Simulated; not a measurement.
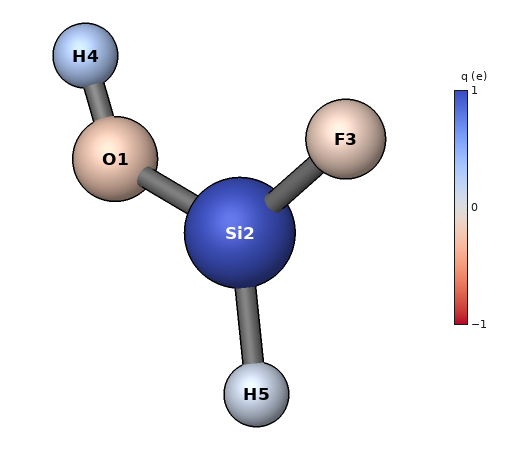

Atoms are coloured by their Mulliken charges. Charge +1, singlet. The geometry was computed by an optimisation with PBE-D4/def2-SVP. No frequency run is at hand to confirm it as a minimum. Level of theory: RKS PBE-D4/def2-SVP.

List the Mulliken charges.

```tsv
atom	value (e)
O1	−0.21
Si2	0.97
F3	−0.15
H4	0.28
H5	0.11
```

Mulliken values depend strongly on the basis set and can even reverse the polarity of a bond.

Time and hardware: the run behind this (5 atoms in its input) took 6.5 s on 2 threads of Arm Neoverse V2. The host was shared, and the program was a development build.
